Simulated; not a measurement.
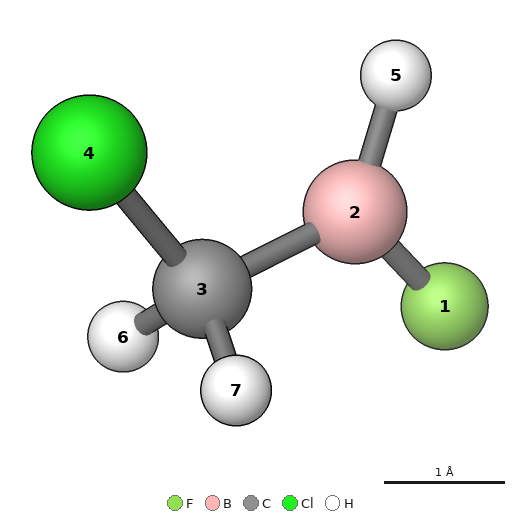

Orthographic view with a scale bar. The computed structure is the end point of a PBE0-D4/def2-TZVP optimisation. No frequency run is at hand to confirm it as a minimum.

Reconstruct the coordinates (Å) as seen: x to the right, y up, z towards the viewer, origin at the mean of the atomic positions.

```xyz
7
CH3BClF
F    1.51  -0.46  -1.16
B    0.76   0.33  -0.40
C   -0.51  -0.31   0.24
Cl  -1.45   0.83   1.24
H    1.10   1.47  -0.26
H   -1.17  -0.71  -0.53
H   -0.23  -1.16   0.88
```

Timing: the PBE0-D4/def2-TZVP run behind this (7 atoms in its input) needed 15 s on 2 threads of Arm Neoverse V2. The host was shared, and the program was a development build.
